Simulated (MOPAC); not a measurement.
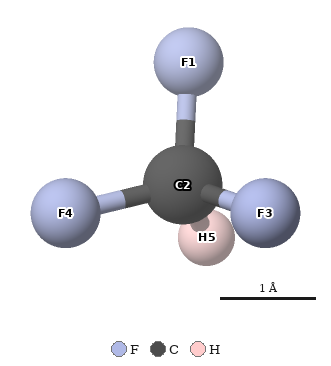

**Figure 1.** The structure as given in the input (ball-and-stick view, seen at a tilt; atoms are numbered from 1 in the order of the input).

Run report: CHF$_{3}$, geometry relaxation

System: CHF$_{3}$, SMILES FC(F)F.
Method: PM6, closed shell (MOPAC 23.2.5).

The atoms were displaced at random from an optimised geometry.

Output:
```
MOPAC v23.2.5
PM6 CALCULATION RESULTS

 *  PM6        - The PM6 Hamiltonian to be used
 *  PRECISE    - TIGHTER CRITERIA TO BE USED
 *  THREADS=1  - MULTI-THREADING NOT USED
 *  CYCLES=    - DO A MAXIMUM OF 300 STEPS
 *  GNORM      - EXIT WHEN GRADIENT NORM DROPS BELOW 0.020
 *  AUX        - OUTPUT AUXILIARY INFORMATION
 *  GRADIENTS  - ALL GRADIENTS TO BE PRINTED
 *  DISP       - PRINT DISPERSION AND HYDROGEN BOND ENERGIES
PM6 CYCLES=300 GRADIENTS PRECISE DISP GNORM=0.02 AUX(PRECISION=9) THREADS=1
 CHF3 charge 0
 FC(F)F
   ATOM   CHEMICAL          X               Y               Z
  NUMBER   SYMBOL      (ANGSTROMS)     (ANGSTROMS)     (ANGSTROMS)

     1       F         -0.66871100  *  -0.33175700  *   1.05757200  *
     2       C          0.01165000  *   0.04781500  *   0.00675100  *
     3       F          1.03756600  *  -0.78878800  *  -0.14197800  *
     4       F         -0.78175700  *  -0.03851100  *  -1.06344300  *
     5       H          0.37996200  *   1.08774400  *   0.14351900  *

          CARTESIAN COORDINATES

    NO.       ATOM           X           Y           Z

     1         F         -0.6687     -0.3318      1.0576
     2         C          0.0116      0.0478      0.0068
     3         F          1.0376     -0.7888     -0.1420
     4         F         -0.7818     -0.0385     -1.0634
     5         H          0.3800      1.0877      0.1435

           Empirical Formula: C H F3  =     5 atoms

      MOLECULAR POINT GROUP   :   C1

      RHF CALCULATION, NO. OF DOUBLY OCCUPIED LEVELS = 13

          Geometry optimization using EF

          DIAGONAL MATRIX USED AS START HESSIAN
```

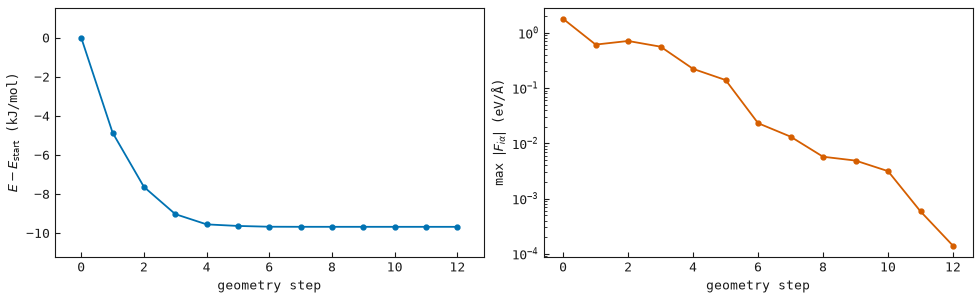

**Figure 2.** Progress of the relaxation, step by step (steps are counted from 0).

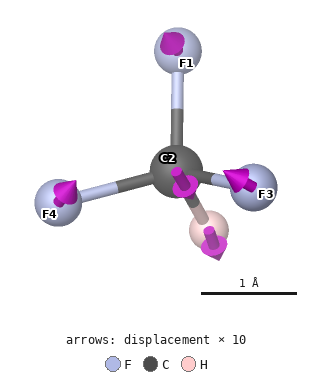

**Figure 3.** The starting structure with the displacements as pink arrows, magnified 10 times (ball-and-stick view, seen at a tilt). The two geometries are laid on each other by the best rigid fit. The atom that moves furthest after the best rigid fit is C2 (0.052 Å). By element the largest moves are C 0.052 Å, H 0.049 Å, F 0.041 Å. Among the contacts that change: F1–C2 1.308 → 1.341 Å, C2–F3 1.332 → 1.341 Å, C2–F4 1.335 → 1.341 Å. Among the angles that change: F3–C2–F4 109.1° → 104.5°, F1–C2–H5 110.2° → 114.1°, F1–C2–F3 107.9° → 104.5°. The energy falls by 9.68 kJ/mol in 12 geometry steps. The largest force component goes from 1.8 to 0.00014 eV/Å. (Atoms are counted from 1 in the order of the input.)

```
 CYCLE:     1 TIME:   0.000 TIME LEFT:  2.00D  GRAD.:    64.732 HEAT: -160.3604
 CYCLE:     2 TIME:   0.000 TIME LEFT:  2.00D  GRAD.:    30.969 HEAT: -161.5219
 CYCLE:     3 TIME:   0.000 TIME LEFT:  2.00D  GRAD.:    33.981 HEAT: -162.1850
 CYCLE:     4 TIME:   0.000 TIME LEFT:  2.00D  GRAD.:    21.352 HEAT: -162.5180
 CYCLE:     5 TIME:   0.000 TIME LEFT:  2.00D  GRAD.:     8.393 HEAT: -162.6433
 CYCLE:     6 TIME:   0.000 TIME LEFT:  2.00D  GRAD.:     4.610 HEAT: -162.6626
 CYCLE:     7 TIME:   0.000 TIME LEFT:  2.00D  GRAD.:     1.091 HEAT: -162.6722
 CYCLE:     8 TIME:   0.000 TIME LEFT:  2.00D  GRAD.:     0.562 HEAT: -162.6731
 CYCLE:     9 TIME:   0.000 TIME LEFT:  2.00D  GRAD.:     0.224 HEAT: -162.6733
 CYCLE:    10 TIME:   0.000 TIME LEFT:  2.00D  GRAD.:     0.187 HEAT: -162.6733
 CYCLE:    11 TIME:   0.008 TIME LEFT:  2.00D  GRAD.:     0.121 HEAT: -162.6734
 CYCLE:    12 TIME:   0.000 TIME LEFT:  2.00D  GRAD.:     0.027 HEAT: -162.6734
 CYCLE:    13 TIME:   0.000 TIME LEFT:  2.00D  GRAD.:     0.006 HEAT: -162.6734

     GRADIENT =  0.00605 IS LESS THAN CUTOFF =  0.02000

 -------------------------------------------------------------------------------
 PM6 CYCLES=300 GRADIENTS PRECISE DISP GNORM=0.02 AUX(PRECISION=9) THREADS=1
 CHF3 charge 0
 FC(F)F

     GEOMETRY OPTIMISED USING EIGENVECTOR FOLLOWING (EF).
     SCF FIELD WAS ACHIEVED

                              PM6 CALCULATION

          FINAL HEAT OF FORMATION =       -162.67336 KCAL/MOL =    -680.62536 KJ/MOL

          TOTAL ENERGY            =     -35746.21900 KCAL/MOL = ELECTRONIC ENERGY + CORE-CORE REPULSION
          ENERGY OF ATOMS         =      35583.54563 KCAL/MOL
                              SUM =       -162.67336 KCAL/MOL
          DISPERSION ENERGY       =          0.00000 KCAL/MOL
                              SUM =       -162.67336 KCAL/MOL = FINAL HEAT OF FORMATION

          TOTAL ENERGY            =      -1550.10277 EV
          ELECTRONIC ENERGY       =      -3313.00164 EV
          CORE-CORE REPULSION     =       1762.89888 EV
          COSMO AREA              =         79.13 SQUARE ANGSTROMS
          COSMO VOLUME            =         60.81 CUBIC ANGSTROMS

          GRADIENT NORM           =          0.00605          =       0.00271 PER ATOM
          IONIZATION POTENTIAL    =         14.537213 EV
          HOMO LUMO ENERGIES (EV) =        -14.537  1.874
          NO. OF FILLED LEVELS    =         13
          MOLECULAR WEIGHT        =         70.0141         POINT GROUP:  C3v

          MOLECULAR DIMENSIONS (Angstroms)

            Atom       Atom       Distance
            F     4    F     3     2.12027
            F     1    H     5     2.05932
            F     3    F     1     1.47655

          SCF CALCULATIONS        =         19

          WALL-CLOCK TIME         =      0.016 SECONDS
          COMPUTATION TIME        =      0.011 SECONDS

       FINAL  POINT  AND  DERIVATIVES

   PARAMETER     ATOM    TYPE            VALUE        GRADIENT
      1          1  F    CARTESIAN X    -0.677725      0.001432  KCAL/ANGSTROM
      2          1  F    CARTESIAN Y    -0.353415     -0.001023  KCAL/ANGSTROM
      3          1  F    CARTESIAN Z     1.050690     -0.000817  KCAL/ANGSTROM
      4          2  C    CARTESIAN X     0.035020     -0.000222  KCAL/ANGSTROM
      5          2  C    CARTESIAN Y     0.106881      0.000933  KCAL/ANGSTROM
      6          2  C    CARTESIAN Z     0.012149      0.001722  KCAL/ANGSTROM
      7          3  F    CARTESIAN X     1.009285      0.001496  KCAL/ANGSTROM
      8          3  F    CARTESIAN Y    -0.799647     -0.003225  KCAL/ANGSTROM
      9          3  F    CARTESIAN Z    -0.153588      0.001516  KCAL/ANGSTROM
     10          4  F    CARTESIAN X    -0.767670     -0.000849  KCAL/ANGSTROM
     11          4  F    CARTESIAN Y    -0.066304      0.002301  KCAL/ANGSTROM
     12          4  F    CARTESIAN Z    -1.048107     -0.000647  KCAL/ANGSTROM
     13          5  H    CARTESIAN X     0.400047     -0.001856  KCAL/ANGSTROM
     14          5  H    CARTESIAN Y     1.145682      0.001013  KCAL/ANGSTROM
     15          5  H    CARTESIAN Z     0.138587     -0.001774  KCAL/ANGSTROM

   ATOM   CHEMICAL          X               Y               Z
  NUMBER   SYMBOL      (ANGSTROMS)     (ANGSTROMS)     (ANGSTROMS)

     1       F         -0.67772536  *  -0.35341480  *   1.05069011  *
     2       C          0.03502045  *   0.10688093  *   0.01214904  *
     3       F          1.00928523  *  -0.79964667  *  -0.15358805  *
     4       F         -0.76767026  *  -0.06630363  *  -1.04810711  *
     5       H          0.40004685  *   1.14568163  *   0.13858685  *

                             CARTESIAN COORDINATES

   1    F       -0.677725355    -0.353414801     1.050690110
   2    C        0.035020452     0.106880933     0.012149038
   3    F        1.009285235    -0.799646668    -0.153588050
   4    F       -0.767670265    -0.066303627    -1.048107110
   5    H        0.400046849     1.145681630     0.138586846

           Empirical Formula: C H F3  =     5 atoms

      MOLECULAR POINT GROUP   :   C3v

                  EIGENVALUES
 -42.66121 -42.42389 -42.42387 -25.29525 -19.78318 -19.20032 -19.20027 -16.96509
 -16.96507 -16.65788 -15.55957 -15.55953 -14.53721   1.87389   2.13112   2.13118
   3.66140

              NET ATOMIC CHARGES AND DIPOLE CONTRIBUTIONS

  ATOM NO.   TYPE          CHARGE      No. of ELECS.   s-Pop       p-Pop
    1          F          -0.176576        7.1766     1.97059     5.20599
    2          C           0.368623        3.6314     1.18536     2.44602
    3          F          -0.176575        7.1766     1.97059     5.20599
    4          F          -0.176578        7.1766     1.97059     5.20599
    5          H           0.161107        0.8389     0.83889
 DIPOLE           X         Y         Z       TOTAL
 POINT-CHG.     0.741     2.110     0.257     2.251
 HYBRID        -0.094    -0.266    -0.032     0.284
 SUM            0.648     1.844     0.224     1.967

          ATOMIC ORBITAL ELECTRON POPULATIONS

     Atom    s        px        py        pz
    1  F   1.97059   1.76918   1.89775   1.53906
    2  C   1.18536   0.77004   0.92519   0.75080
    3  F   1.97059   1.59189   1.65385   1.96025
    4  F   1.97059   1.71461   1.97034   1.52105
    5  H   0.83889

 *                    *
 * JOB ENDED NORMALLY *
 *                    *

 TOTAL JOB TIME:             0.02 SECONDS

 == MOPAC DONE ==
```

Trajectory as extended XYZ (Å, eV, eV/Å), 13 frames, from step=0 to step=12:
```
5
Properties=species:S:1:pos:R:3:forces:R:3 step=0 energy=-6.95388
F    -0.6687   -0.3318    1.0576   -0.8918  -0.9291   0.9053
C     0.0117    0.0478    0.0068    0.9844   1.7920  -0.6064
F     1.0376   -0.7888   -0.1420   -0.1794  -0.5791  -0.2240
F    -0.7818   -0.0385   -1.0634   -0.0216  -0.5765  -0.0008
H     0.3800    1.0877    0.1435    0.1084   0.2926  -0.0740
5
Properties=species:S:1:pos:R:3:forces:R:3 step=1 energy=-7.00425
F    -0.6782   -0.3415    1.0714    0.1380  -0.2274  -0.6128
C     0.0229    0.0743   -0.0042    0.1047   0.1535   0.5695
F     1.0363   -0.7953   -0.1450   -0.5608  -0.0970  -0.1261
F    -0.7803   -0.0443   -1.0652    0.1059  -0.4402   0.1865
H     0.3814    1.0922    0.1420    0.2122   0.6111  -0.0170
5
Properties=species:S:1:pos:R:3:forces:R:3 step=2 energy=-7.03301
F    -0.6804   -0.3459    1.0514   -0.0923  -0.2401   0.1405
C     0.0341    0.1003    0.0183   -0.0459  -0.5701  -0.7123
F     1.0256   -0.8014   -0.1532   -0.5393   0.2534   0.0427
F    -0.7776   -0.0597   -1.0540    0.4177  -0.0903   0.4708
H     0.3869    1.1147    0.1383    0.2599   0.6471   0.0583
5
Properties=species:S:1:pos:R:3:forces:R:3 step=3 energy=-7.04745
F    -0.6816   -0.3500    1.0442    0.0059  -0.1018   0.1732
C     0.0387    0.0997    0.0059    0.0089   0.3443   0.4395
F     1.0128   -0.7978   -0.1532    0.1820  -0.2242  -0.0452
F    -0.7688   -0.0644   -1.0373   -0.2819  -0.1031  -0.5614
H     0.3936    1.1390    0.1395    0.0850   0.0849  -0.0060
5
Properties=species:S:1:pos:R:3:forces:R:3 step=4 energy=-7.05288
F    -0.6806   -0.3511    1.0509    0.0683  -0.0359  -0.0455
C     0.0387    0.1015    0.0121   -0.2116   0.2226  -0.0070
F     1.0126   -0.7991   -0.1544    0.0316  -0.0868  -0.0054
F    -0.7702   -0.0650   -1.0479    0.0988  -0.0274   0.0732
H     0.3963    1.1463    0.1402    0.0128  -0.0725  -0.0153
5
Properties=species:S:1:pos:R:3:forces:R:3 step=5 energy=-7.05372
F    -0.6797   -0.3518    1.0498    0.0284  -0.0350   0.0115
C     0.0357    0.1058    0.0124    0.0395  -0.0461  -0.0346
F     1.0132   -0.8011   -0.1544   -0.1399   0.0984   0.0242
F    -0.7693   -0.0656   -1.0469    0.0441  -0.0177   0.0046
H     0.3967    1.1454    0.1398    0.0279   0.0005  -0.0057
5
Properties=species:S:1:pos:R:3:forces:R:3 step=6 energy=-7.05413
F    -0.6784   -0.3529    1.0502    0.0125  -0.0090   0.0062
C     0.0359    0.1067    0.0123   -0.0232  -0.0138  -0.0045
F     1.0100   -0.8001   -0.1540   -0.0154   0.0143   0.0073
F    -0.7679   -0.0662   -1.0474    0.0060  -0.0039  -0.0104
H     0.3979    1.1457    0.1388    0.0201   0.0125   0.0015
5
Properties=species:S:1:pos:R:3:forces:R:3 step=7 energy=-7.05417
F    -0.6776   -0.3533    1.0510   -0.0001  -0.0021  -0.0054
C     0.0350    0.1067    0.0121    0.0023   0.0132   0.0110
F     1.0091   -0.7998   -0.1537    0.0031   0.0017   0.0018
F    -0.7673   -0.0662   -1.0482   -0.0097  -0.0042  -0.0063
H     0.3987    1.1462    0.1387    0.0044  -0.0085  -0.0010
5
Properties=species:S:1:pos:R:3:forces:R:3 step=8 energy=-7.05418
F    -0.6775   -0.3534    1.0509   -0.0034  -0.0011  -0.0004
C     0.0350    0.1069    0.0122   -0.0036  -0.0003  -0.0014
F     1.0090   -0.7998   -0.1536    0.0040   0.0026   0.0003
F    -0.7674   -0.0663   -1.0483   -0.0028  -0.0012   0.0014
H     0.3990    1.1460    0.1387    0.0057   0.0001   0.0001
5
Properties=species:S:1:pos:R:3:forces:R:3 step=9 energy=-7.05418
F    -0.6775   -0.3534    1.0508   -0.0030  -0.0010   0.0002
C     0.0350    0.1069    0.0122   -0.0021  -0.0018  -0.0019
F     1.0091   -0.7998   -0.1536    0.0016   0.0035   0.0001
F    -0.7675   -0.0662   -1.0482   -0.0014  -0.0011   0.0016
H     0.3992    1.1459    0.1386    0.0049   0.0005   0.0001
5
Properties=species:S:1:pos:R:3:forces:R:3 step=10 energy=-7.05418
F    -0.6778   -0.3534    1.0506    0.0002   0.0005   0.0010
C     0.0350    0.1069    0.0121    0.0022  -0.0019  -0.0005
F     1.0094   -0.7996   -0.1535   -0.0031   0.0014  -0.0008
F    -0.7678   -0.0663   -1.0481    0.0020  -0.0001   0.0001
H     0.4003    1.1456    0.1385   -0.0012   0.0001   0.0002
5
Properties=species:S:1:pos:R:3:forces:R:3 step=11 energy=-7.05419
F    -0.6777   -0.3534    1.0507   -0.0002   0.0001   0.0002
C     0.0350    0.1069    0.0121    0.0003  -0.0004  -0.0002
F     1.0093   -0.7997   -0.1536   -0.0006   0.0006  -0.0003
F    -0.7677   -0.0663   -1.0481    0.0004  -0.0003   0.0001
H     0.4000    1.1457    0.1386    0.0001   0.0000   0.0001
5
Properties=species:S:1:pos:R:3:forces:R:3 step=12 energy=-7.05419
F    -0.6777   -0.3534    1.0507   -0.0001   0.0000   0.0000
C     0.0350    0.1069    0.0121    0.0000   0.0000  -0.0001
F     1.0093   -0.7996   -0.1536   -0.0001   0.0001  -0.0001
F    -0.7677   -0.0663   -1.0481    0.0000  -0.0001   0.0000
H     0.4000    1.1457    0.1386    0.0001   0.0000   0.0001
```

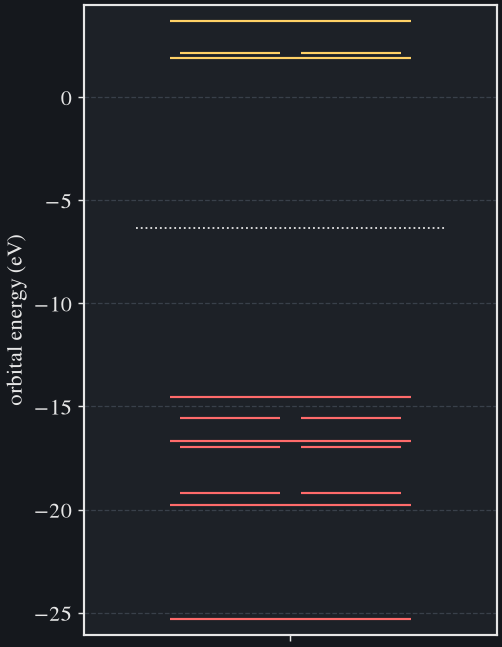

**Figure 4.** Orbital energies near the frontier; the dotted line parts filled from empty levels, and levels within 0.02 eV of each other stand side by side. Highest filled −14.54 eV, lowest empty 1.87 eV, 16.41 eV apart.

The run was set up as follows.

Input file (mol.mop):
```
PM6 CYCLES=300 GRADIENTS PRECISE DISP GNORM=0.02 AUX(PRECISION=9) THREADS=1
CHF3 charge 0
FC(F)F
F     -0.668711    -0.331757     1.057572
C      0.011650     0.047815     0.006751
F      1.037566    -0.788788    -0.141978
F     -0.781757    -0.038511    -1.063443
H      0.379962     1.087744     0.143519
```

Launched with:
```bash
mopac mol.mop
```

Results in brief:

```tsv
quantity	value
outcome	converged
total energy	−56.965226 hartree
dispersion energy	0.000000 hartree
heat of formation	−162.67 kcal/mol
basis functions	17
largest force	0.000 eV/Å
HOMO	−14.54 eV
LUMO	1.87 eV
dipole moment	1.97 D
hardware	1 thread of Intel Xeon (Granite Rapids), 64 GiB of memory available, shared host
peak memory	0.083 GiB
```

Notes:

MOPAC's energies along a path are heats of formation.
